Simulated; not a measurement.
# From PBE to G0W0: As2PtS2 (heterobilayer), part 2 of 2

Aim: the quasiparticle gap of As2PtS2 (heterobilayer), starting from PBE.

PBE, then G0W0 on it, plane waves, PAW. Known limits of the many-body steps: not at the basis limit; coarse mesh for a sheet; no spin polarisation; d states lean on the start; no spin-orbit coupling.

So far: Starting point; Relaxation.

## (3) The PBE band structure

Levels along a band path, at the cheap level, show where the edges lie and whether the meshes to come will hold them.

This step: DFT, PBE, plane waves, PAW; PAW set soft_1.

The cell differs from the one that the last finished run ended in (c 41.300 → 35.100 Å).

Input file input.yaml:

```yaml
crystal:
  lattice:
    - [3.6008887354, 0.0, 0.0]
    - [-1.8004443677, 3.1184611211, 0.0]
    - [0.0, 0.0, 35.1]
  atoms:
    - { symbol: Pt, position: [0.0, 0.0, 0.4502861351] }
    - { symbol: S, position: [0.3333333333, 0.6666666667, 0.4844125448] }
    - { symbol: S, position: [0.6666666667, 0.3333333333, 0.4152999303] }
    - { symbol: As, position: [0.0, 0.0, 0.5847000697] }
    - { symbol: As, position: [0.6666666667, 0.3333333333, 0.545929321] }
  periodic: [true, true, false]
kpoints:
  mp_grid: { grid: [6, 6, 1] }
  band_path:
    path:
      - [0, 0, 0]
      - [0.5, 0, 0]
      - [0.3333333333333, 0.3333333333333, 0]
      - [0, 0, 0]
    npoints: 10
hamiltonian:
  xc: pbe
  pseudopotentials: { kind: paw, paw: { folder: soft_1 } }
scf:
  occupations: { method: fermi_dirac, width: 0.02 }
  n_extra_bands: 5
output:
  eigenvalues: true
  forces: true
  stress: true
  write_density: true
  write_potential: true
  elf: true
  volumetric_format: npy
```

Launch:

```
$ dft run input.yaml --threads 4 --pin off --max-ram 17510MiB --backend cpu --events-out ev --progress --plain --runs-dir out
```

Numbers of over 12 decimals in the logs are rounded to 6 here.

Log:

```text
[...]
Crystal: 5 atoms, lattice volume = 394.146 Å³
Basis set: ecut = 420 eV, 7593 PW (Γ), exchange–correlation on 50×50×480 points (8 copies of the dense FFT grid, shifted against one another)
Bands: 35, of which v1, the nominal top of the filled ones, is band 30 counted from 1 (29 counted from 0)
Symmetry: 6 space group operations
[...]
k-points: 7 of 36 (time reversal used)
[...]
SCF iter   1: F=—  HF=-24043.421630 eV  |F-HF|=—  |Δ(HF+E_count)|=         —  Δρ=3.92e-2  dr2=8.00e0  ethr=3.10e-3  ⟨swp⟩=15.4  Hψ=1652  notcnv=0
[...]
SCF iter  11: F=-24042.094399 eV  HF=-24042.094399 eV  |F-HF|=6.27e-8  |Δ(HF+E_count)|=   1.14e-7  Δρ=2.31e-6  dr2=8.51e-8  ethr=1.67e-10  ⟨swp⟩=21.9  Hψ=2945  notcnv=0
SCF 1 converged in 11 iterations: F = -24042.094399 eV  dr2 = 8.51e-8
[...]
NSCF: frozen V_eff on 31 k-points
WARN: The input density's exchange-correlation potential varies sharply where the density is thin. Do not read a vacuum level from v_tot or v_xc, or from such a field of the output density. On a cell that repeats whose density bears no net charge and no dipole along the vacuum's axis use v_es (v_loc + v_h of the components); under efield.dipole_correction with no amplitude use v_es + v_field, which holds any external [...]
SCF converged after 11 iterations
Free energy (F): -24042.094399 eV
[...]
Internal energy: -24042.094399 eV  (E = F + TS)
E sigma→0 (E₀):  -24042.094399 eV
Entropy (-TS):   -0.000000 eV (-0.000 meV/atom)
Fermi energy:    -4.655196 eV
[...]
--- Forces (eV/Å), atoms counted from 1 ---
  atom   1  Pt     0.00000000     0.00000000    -0.10596496
  atom   2  S     -0.00000000     0.00000000    -0.02653838
  atom   3  S      0.00000000     0.00000000    -0.10704593
  atom   4  As     0.00000000    -0.00000000     0.13399602
  atom   5  As     0.00000000     0.00000000     0.10566921
  max |Σ_I F_I| component: 1.16e-4 eV/Å
--- 2D stress c σ (N/m, compression-positive) ---
        2.491872       0.000000       0.000000
        0.000000       2.491872       0.000000
        0.000000       0.000000       0.000000
  P = ½ c Tr σ = 2.4919 N/m
--- Band table (eV; the first three rows and the last of 7) ---
  k-point 0: bands = [... 26 lower, -6.6893, -5.7727, -5.7727, -4.9104, -3.2979, -3.2979, -3.2018, -2.0445, ... 1 higher]
  k-point 1: bands = [... 26 lower, -6.7559, -6.3607, -6.2812, -5.2413, -3.8459, -3.5474, -2.9491, -1.4592, ... 1 higher]
  k-point 2: bands = [... 26 lower, -7.5228, -6.9794, -6.9365, -5.9173, -4.3599, -3.5964, -2.9439, -1.6359, ... 1 higher]
  k-point 6: bands = [... 26 lower, -7.9129, -7.3056, -7.0874, -6.7993, -4.3356, -3.8073, -2.5449, -1.1838, ... 1 higher]
```

The job ended after 8.9 s (4 threads of Arm Neoverse V1, shared host; peak memory 0.8 GiB).

Reading the cycles: dr2 is the Hartree energy of the density residual (eV), the measure of convergence; HF is the Harris–Foulkes estimate of the energy, which meets the free energy F at convergence.

This step gave:

| Property | Result |
| --- | --- |
| filled bands | 30 |
| gap | 0.3449 eV |
| valence top at | k = (0.033, 0.033, 0.000) |
| conduction bottom at | k = (0.300, 0.000, 0.000) |
| least direct gap | 0.9843 eV |
| cell height | 35.10 Å |
| thickness between outer atoms | 5.946 Å |
| ionisation potential (top face) | 4.476 eV |
| electron affinity (top face) | 4.131 eV |

The gap is indirect, with the least direct gap 0.64 eV higher.

Electronic bands along the path, in eV, zero at the top of the highest nominally filled band:

| point | band 27 | band 28 | band 29 | band 30 | band 31 | band 32 | band 33 | band 34 |
| --- | --- | --- | --- | --- | --- | --- | --- | --- |
| Γ | -1.95 | -1.03 | -1.03 | -0.17 | 1.44 | 1.44 | 1.54 | 2.70 |
| M | -3.45 | -2.99 | -2.80 | -1.73 | 0.95 | 1.26 | 1.42 | 2.84 |
| K | -3.17 | -2.56 | -2.35 | -2.06 | 0.41 | 0.93 | 2.20 | 3.56 |
| Γ | -1.95 | -1.03 | -1.03 | -0.17 | 1.44 | 1.44 | 1.54 | 2.70 |

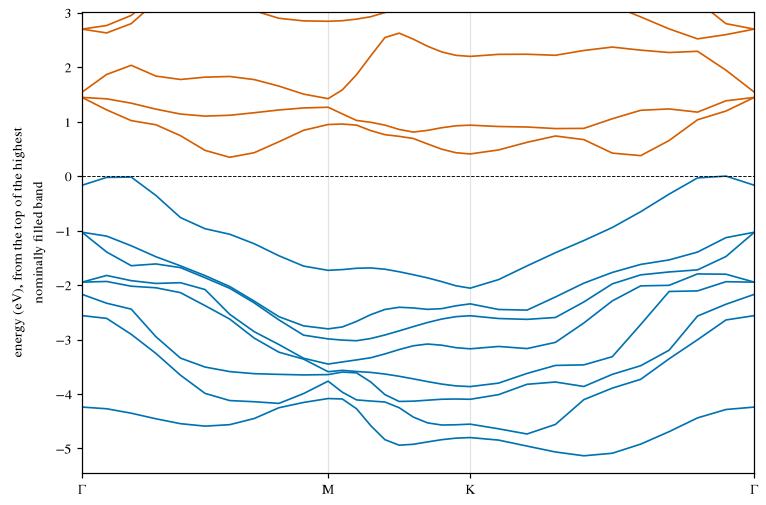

Electronic bands along the path; lines of filled and empty bands in two colours.

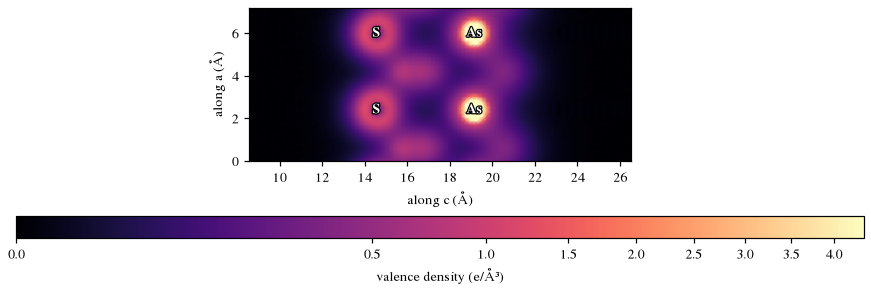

Valence density in the ca plane at fractional y = 0.333, with atoms of S and As within 0.2 Å of it. It is the smooth field of the valence electrons, not physical close to the nuclei. The colour scale is stretched toward low values. The far vacuum is left out of the map.

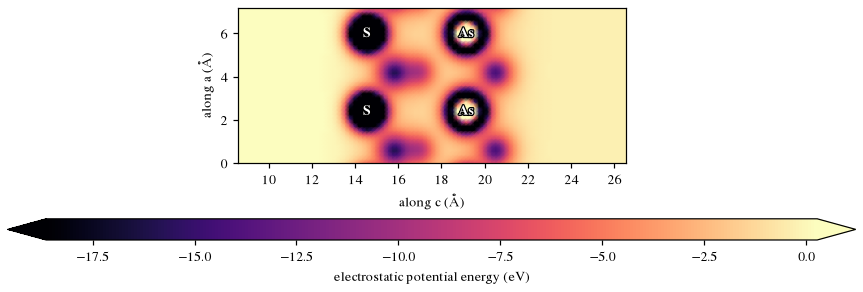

Electrostatic potential energy in the ca plane at fractional y = 0.333, with atoms of S and As within 0.2 Å of it. With pseudopotentials it is smooth inside the atoms' cores, unlike the true potential. The far vacuum is left out of the map.

## (4) G0W0 on the 6×6×1 mesh

Now the one-shot GW correction: screening in the RPA, then the self-energy of the levels asked for. This step takes PAW set soft_1 files.

This step: G0W0 on PBE, plane waves, PAW; PAW set soft_1.

input.yaml, the sections that differ from step 3:

```yaml
kpoints:
  mp_grid: { grid: [6, 6, 1] }
scf:
  occupations: { method: fixed }
  convergence: { dr2_threshold: 1.0e-10 }
gw:
  n_empty_bands: 581
  ecut_chi: 75.0
  qp_bands: [v2, c2]
  qp_kpoints: band_edges
  screening: { model: contour_deformation }
# crystal, hamiltonian: as in step 3
# output: removed
```

Log:

```text
[...]
Crystal: 5 atoms, lattice volume = 394.146 Å³
Basis set: ecut = 420 eV, 7593 PW (Γ)
Bands: 36, of which v1, the nominal top of the filled ones, is band 30 counted from 1 (29 counted from 0)
Symmetry: 6 space group operations
[...]
k-points: 7 of 36 (time reversal used)
[...]
SCF iter   1: F=—  HF=-24043.414126 eV  |F-HF|=—  |Δ(HF+E_count)|=         —  Δρ=3.89e-2  dr2=7.88e0  ethr=3.10e-3  ⟨swp⟩=7.4  Hψ=1199  notcnv=0  defer=25
[...]
SCF iter  19: F=-24042.094437 eV  HF=-24042.094437 eV  |F-HF|=2.18e-11  |Δ(HF+E_count)|=  1.09e-11  Δρ=6.82e-8  dr2=3.64e-11  ethr=1.00e-12  ⟨swp⟩=22.7  Hψ=1558  notcnv=0
SCF 1 converged in 19 iterations: F = -24042.094437 eV  dr2 = 3.64e-11
[...]
G₀W₀ screening: q 1/7
[... further progress lines ...]
SCF converged after 19 iterations
Free energy (F): -24042.094437 eV
[...]
Internal energy: -24042.094437 eV  (E = F + TS)
E sigma→0 (E₀):  -24042.094437 eV
Fermi energy:    -4.910444 eV
[...]
--- Band table (eV; the first three rows and the last of 7) ---
  k-point 0: bands = [... 26 lower, -6.6892, -5.7728, -5.7728, -4.9104, -3.2979, -3.2979, -3.2019, -2.0446, ... 2 higher]
  k-point 1: bands = [... 26 lower, -6.7559, -6.3607, -6.2812, -5.2413, -3.8459, -3.5474, -2.9491, -1.4593 (-1.4593°), ... 2 higher]
  k-point 2: bands = [... 26 lower, -7.5228, -6.9795, -6.9365, -5.9174, -4.3599, -3.5963, -2.9439, -1.6359, ... 2 higher]
  k-point 6: bands = [... 26 lower, -7.9130, -7.3056, -7.0874, -6.7993, -4.3356, -3.8073, -2.5449, -1.1838, ... 2 higher]
  ° read free of the cell's end (the report's vacuum.weakly_bound_levels)
--- G₀W₀: contour deformation, 8 samples at zero and on the imaginary axis and 2 off it, 36 q-points, 581 empty bands' worth ---
  eigenvalues of the whole cell's RPA ε∞ on this k-mesh (on a slab, of 1 + 4πα/V) = 1.2243, 5.9355, 5.9355; static W/v taken at q = 0 is 0.360572
  bands read: the sum over 611 bands ends inside a degenerate multiplet in 1 slot, whose members it reads at an even weight; the widest, k=0: bands 611 to 612 (counted from 1) at 1/2 each
  gw.qp_kpoints: band_edges: 6 of 7 stored k-points solved, in 1 pass; an edge of the gap read off the rows below is read off those points alone
    valence top: of the k-points left out ik 3 came nearest to being solved in a further pass, in band 30 (counted from 1, as in the quasiparticle table): it holds the edge there only if its correction is more favourable than any solved in that band by at least 1.496 eV; those differ by 0.136 eV
    conduction bottom: of the k-points left out ik 3 came nearest to being solved in a further pass, in band 31 (counted from 1, as in the quasiparticle table): it holds the edge there only if its correction is more favourable than any solved in that band by at least 0.524 eV; those differ by 0.089 eV
    ik  band        ε_KS         Σx   Σc(E_QP)       V_xc       Z   E_QP_lin       E_QP  E_QP is
     0    29     -5.7728   -16.4495     1.0847   -15.0475  0.7266    -6.0934    -6.0901  root
     0    30     -4.9104   -14.4322     0.2057   -14.0362  0.7282    -5.1017    -5.1007  root
     0    31     -3.2979   -16.2901    -2.9293   -19.6936  0.6881    -2.8147    -2.8236  root
     0    32     -3.2979   -16.2901    -2.9293   -19.6936  0.6881    -2.8147    -2.8236  root
     1    29     -6.2812   -17.6914     1.5440   -15.8799  0.7140    -6.5508    -6.5488  root
     1    30     -5.2413   -17.2704     0.6459   -16.4999  0.7206    -5.3663    -5.3658  root
     1    31     -3.8459   -15.3361    -2.7358   -18.4571  0.7116    -3.4545    -3.4608  root
     1    32     -3.5474   -16.3816    -2.9653   -19.8363  0.6944    -3.0447    -3.0580  root
     2    29     -6.9365   -22.9412     3.1022   -19.6221  0.6778    -7.1558    -7.1534  root
     2    30     -5.9174   -16.1695     1.2101   -14.6990  0.7112    -6.1801    -6.1778  root
     2    31     -4.3599   -15.4362    -2.9365   -18.7986  0.7185    -3.9263    -3.9340  root
     2    32     -3.5963   -16.3028    -3.1147   -19.9126  0.6907    -3.0879    -3.1013  root
     4    29     -6.5110   -19.2669     2.1560   -16.8852  0.6904    -6.7389    -6.7367  root
     4    30     -5.6862   -17.9322     1.2018   -16.5520  0.7137    -5.8659    -5.8647  root
     4    31     -4.3202   -16.1524    -2.8707   -19.4818  0.7144    -3.8516    -3.8614  root
     4    32     -3.6900   -15.4640    -3.0223   -18.9198  0.7016    -3.2471    -3.2566  root
     5    29     -7.0875   -21.3546     2.8391   -18.2779  0.6752    -7.3266    -7.3251  root
     5    30     -6.2802   -19.4559     1.9683   -17.2667  0.7042    -6.5029    -6.5011  root
     5    31     -4.0804   -15.5411    -3.0597   -19.0457  0.7099    -3.6253    -3.6356  root
     5    32     -3.8115   -16.5261    -3.2233   -20.2349  0.6941    -3.3139    -3.3259  root
     6    29     -7.0874   -25.3198     3.5592   -21.5669  0.6927    -7.2801    -7.2811  root
     6    30     -6.7993   -23.8240     3.2433   -20.3775  0.6815    -7.0049    -7.0026  root
     6    31     -4.3356   -16.2256    -3.0280   -19.7267  0.7118    -3.8522    -3.8626  root
     6    32     -3.8073   -15.9404    -3.3166   -19.7327  0.7010    -3.3171    -3.3317  root
```

It took 12 min on 4 threads; peak memory 7.2 GiB.

Numbers from this step:

| Quantity | Value |
| --- | --- |
| bands summed | 611 |
| plane waves in the screening matrix | 631 |
| q-points in the mesh | 36 |
| G0W0 gap on the mesh | 1.167 eV |
| k of the valence top | 0, 0, 0 |
| k of the conduction bottom | 0, 0.3333, 0 |
| starting gap on the mesh | 0.5506 eV |
| Z at the valence top | 0.7282 |
| Z at the conduction bottom | 0.7185 |
| least direct G0W0 gap on the computed points | 1.905 eV |

The gap on the mesh goes from 0.55 eV to 1.17 eV, a correction of +0.62 eV. Between the two edge states, bare exchange in place of the xc potential would open the gap by 3.76 eV, and correlation takes back 3.14 eV. The start differs from the 0.34 eV found before because this mesh misses an edge.

Limits: finite bands, cutoff and mesh; coarse mesh for a sheet; no spin polarisation; d states lean on the start; no spin-orbit coupling. v1 is the top filled band, c1 the lowest empty one. The levels before and after the correction (eV, zero at the valence-band top of each column):

|  | conduction bottom | valence top |
| --- | --- | --- |
| Kohn-Sham | 0.55 | 0.00 |
| G0W0 | 1.17 | 0.00 |

```
                    level  occupation  energy (eV)
Kohn-Sham            Γ v2           2       -0.862
Kohn-Sham            Γ v1           2        0.000
Kohn-Sham         Γ c1-c2           0        1.613
Kohn-Sham  (0 0.333 0) v2           2       -2.026
Kohn-Sham  (0 0.333 0) v1           2       -1.007
Kohn-Sham  (0 0.333 0) c1           0        0.551
Kohn-Sham  (0 0.333 0) c2           0        1.314
     G0W0            Γ v2           2       -0.989
     G0W0            Γ v1           2        0.000
     G0W0         Γ c1-c2           0        2.277
     G0W0  (0 0.333 0) v2           2       -2.053
     G0W0  (0 0.333 0) v1           2       -1.077
     G0W0  (0 0.333 0) c1           0        1.167
     G0W0  (0 0.333 0) c2           0        1.999
```

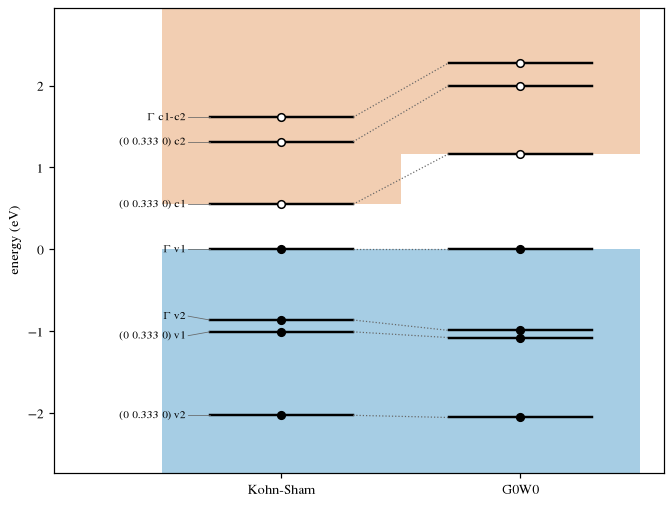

Levels before and after the correction. Shaded: valence and conduction bands. Filled marks are occupied levels, open marks empty ones.

The parts of the quasiparticle energy at the two band edges (eV; QP = start + Σx + Σc − Vxc):

```csv
run,edge,start,Σx,Σc,Vxc,Z,QP
G0W0,valence top,-4.91,-14.43,0.21,-14.04,0.73,-5.10
G0W0,conduction bottom,-4.36,-15.44,-2.94,-18.80,0.72,-3.93
```

## (5) Spin-orbit coupling

The many-body steps leave out spin-orbit coupling, so its effect is taken from a two-component run, with twice the bands.

This step: DFT, PBE with spin-orbit coupling, plane waves, PAW; PAW set soft_1.

Input file input.yaml:

```yaml
crystal:
  lattice:
    - [3.6008887354, 0.0, 0.0]
    - [-1.8004443677, 3.1184611211, 0.0]
    - [0.0, 0.0, 35.1]
  atoms:
    - { symbol: Pt, position: [0.0, 0.0, 0.4502861351] }
    - { symbol: S, position: [0.3333333333, 0.6666666667, 0.4844125448] }
    - { symbol: S, position: [0.6666666667, 0.3333333333, 0.4152999303] }
    - { symbol: As, position: [0.0, 0.0, 0.5847000697] }
    - { symbol: As, position: [0.6666666667, 0.3333333333, 0.545929321] }
  periodic: [true, true, false]
kpoints:
  mp_grid: { grid: [6, 6, 1] }
  band_path:
    path:
      - [0.0, 0.0, 0.0]
      - [0.5, 0.0, 0.0]
      - [0.3333333333, 0.3333333333, 0.0]
      - [0.0333333333, 0.0333333333, 0.0]
      - [0.3, 0.0, 0.0]
      - [0.1, 0.1, 0.0]
    npoints: 1
hamiltonian:
  xc: pbe
  pseudopotentials: { kind: paw_fr, paw: { folder: soft_1 } }
scf:
  occupations: { method: fermi_dirac, width: 0.02 }
  n_extra_bands: 10
magnetization:
  noncollinear: true
  spin_orbit: true
output:
  eigenvalues: true
  forces: true
  stress: true
```

Log:

```text
[...]
non-collinear run that drives no moment, with spin-orbit: no starting moment large enough to seed its density (crystal.atoms[].spin), no starting occupations that ask for one, no magnetisation constraint and no magnetic field, so the semilocal B_xc is pinned to zero
Crystal: 5 atoms, lattice volume = 394.146 Å³
Basis set: ecut = 420 eV, 7593 PW (Γ), exchange–correlation on 50×50×480 points (8 copies of the dense FFT grid, shifted against one another)
Bands: 70, of which v1, the nominal top of the filled ones, is band 60 counted from 1 (59 counted from 0)
Symmetry: 6 space group operations + 6 with time reversal
[...]
k-points: 7 of 36 (time reversal used)
Projection manifold: j_resolved (fully-relativistic pseudo-atomic orbitals)
[...]
SCF iter   1: F=—  HF=-24078.521003 eV  |F-HF|=—  |Δ(HF+E_count)|=         —  Δρ=4.04e-2  dr2=8.86e0  dr2_m=0.00e0 (ungated)  ethr=3.10e-3  |M|=0.00e0 ∫|m|=0.00e0 μB  |m|>n=0.0e0 m-floor=0.0e0 τ_xc=0.0e0  β_m=0.30  ⟨swp⟩=17.1  Hψ=3443  notcnv=0
[...]
spin=Noncollinear: Resta preconditioning applied to the charge; magnetization (m_x, m_y, m_z) channels mix plain (no charge-response kernel on spin).
SCF iter   2: F=—  HF=-24077.179821 eV  |F-HF|=—  |Δ(HF+E_count)|=    1.34e0  Δρ=1.36e-2  dr2=2.53e0  dr2_m=0.00e0 (ungated)  ethr=3.10e-3  |M|=0.00e0 ∫|m|=0.00e0 μB  |m|>n=0.0e0 m-floor=0.0e0 τ_xc=0.0e0  β_m=0.64  ⟨swp⟩=4.1  Hψ=1164  notcnv=0  defer=34
[...]
SCF converged after 10 iterations
Magnetization: |M| = 0.0000 μB,  M = (+0.0000, +0.0000, +0.0000) μB
Absolute magnetization: 0.0000 μB (∫|m|)
  site 0: m = (+0.0000, +0.0000, +0.0000) μB, |m| = 0.0000 μB  (R = 0.99 Å)
  site 1: m = (+0.0000, +0.0000, +0.0000) μB, |m| = 0.0000 μB  (R = 0.99 Å)
  site 2: m = (+0.0000, +0.0000, +0.0000) μB, |m| = 0.0000 μB  (R = 1.00 Å)
  site 3: m = (+0.0000, +0.0000, +0.0000) μB, |m| = 0.0000 μB  (R = 1.02 Å)
  site 4: m = (+0.0000, +0.0000, +0.0000) μB, |m| = 0.0000 μB  (R = 1.02 Å)
Free energy (F): -24077.041913 eV
[...]
Internal energy: -24077.041913 eV  (E = F + TS)
E sigma→0 (E₀):  -24077.041913 eV
Entropy (-TS):   -0.000000 eV (-0.000 meV/atom)
Fermi energy:    -4.648533 eV
[...]
--- Forces (eV/Å), atoms counted from 1 ---
  atom   1  Pt     0.00000000     0.00000000    -0.12158561
  atom   2  S     -0.00000000     0.00000000    -0.00932118
  atom   3  S      0.00000000    -0.00000000    -0.12163871
  atom   4  As    -0.00000000     0.00000000     0.13680848
  atom   5  As     0.00000000     0.00000000     0.11568598
  max |Σ_I F_I| component: 5.10e-5 eV/Å
--- 2D stress c σ (N/m, compression-positive) ---
        2.513868       0.000000       0.000000
       -0.000000       2.513868       0.000000
        0.000000       0.000000       0.000000
  P = ½ c Tr σ = 2.5139 N/m
--- Band table (eV; the first three rows and the last of 7) ---
  k-point 0: bands = [... 56 lower, -5.6459, -5.6459, -4.8964, -4.8964, -3.4043, -3.4043, -3.2481, -3.2481, ... 6 higher]
  k-point 1: bands = [... 56 lower, -6.2670, -6.2573, -5.2950, -5.1734, -3.9031, -3.8174, -3.5315, -3.5169, ... 6 higher]
  k-point 2: bands = [... 56 lower, -6.8405, -6.7613, -5.9182, -5.9013, -4.3573, -4.3251, -3.5942, -3.5935, ... 6 higher]
  k-point 6: bands = [... 56 lower, -7.1974, -6.9141, -6.8966, -6.7169, -4.3837, -4.2398, -3.8413, -3.7416, ... 6 higher]
```

The job ended after 34 s (4 threads; peak memory 2.2 GiB; 2.2 min of CPU time).

This step gave:

| Property | Result |
| --- | --- |
| gap | 0.3117 eV |
| valence top at | k = (0.033, 0.033, 0.000) |
| conduction bottom at | k = (0.300, 0.000, 0.000) |
| least direct gap | 0.8377 eV |
| cell height | 35.10 Å |
| thickness between outer atoms | 5.946 Å |
| ionisation potential (top face) | 4.440 eV |
| electron affinity (top face) | 4.129 eV |

The gap stands −0.03 eV against PBE.

With spin-orbit coupling the PBE gap goes from 0.345 eV to 0.312 eV, a change of −0.033 eV, read at the same corners and edge points and on the mesh. Added to the G0W0 gap, 1.167 eV, it gives 1.134 eV.

## (6) What came out

| Item | Value |
| --- | --- |
| PBE gap | 0.34 eV, indirect |
| G0W0 gap on the mesh | 1.17 eV, from k = Γ to k = (0.000, 0.333, 0.000) |
| with the spin-orbit change | 1.13 eV |
| GW settings | 6×6×1 mesh, 581 empty bands, screening to 75 eV, PAW set soft_1 files |
| known limits | not at the basis limit; coarse mesh for a sheet; no spin polarisation; d states lean on the start |

What this shows: The starting gap on the GW mesh lies 0.21 eV above that of the first step, which used other files or more points, so the gap over the zone is lower by roughly that much. G0W0 changes the gap by +0.62 eV, from 0.55 eV to 1.17 eV on the mesh: the valence edge shifts by −0.19 eV and the conduction edge by +0.43 eV on the run's own scale; in a sheet such absolute shifts are far from their band limit. Z is 0.73 and 0.72 at the edges, as usual for well-defined quasiparticles. The GW step took 12 min, about 82 times the 8.9 s of the PBE step. The run is at finite bands, cutoff and mesh; with a second rung (264 bands and 41 eV gave 1.13 eV, 611 bands and 75 eV 1.17 eV), a line in one over the bands estimates the limit at 1.20 eV on this mesh. The mesh in the plane is coarse for a sheet; gap and any exciton binding can still move on denser ones. The runs have no spin polarisation. For a closed low-spin shell that is the natural state; where a d or f shell is open it is a constraint, and the gap is then not the crystal's own. With d states at the gap, one-shot GW leans hard on its start.

[Paths, hosts, dates, memory and timing lines, banners, echoed tables and standing remarks are left out of the program output.]

[Logs are printed without paths, hosts, clocks, repeated set-up lines and the standing remarks that a program may print on its own settings, such as how far it seeks lower states.]

[Runs of the session that timed out or met a known fault of the program may be left out.]

[Cells called generated may have been cut or substituted from an entry of the Crystallography Open Database or the Materials Project.]

[Hosts, paths, dates, database ids (printed as entryN), source tags and the programs' standing remarks are cut or masked in the printed files.]
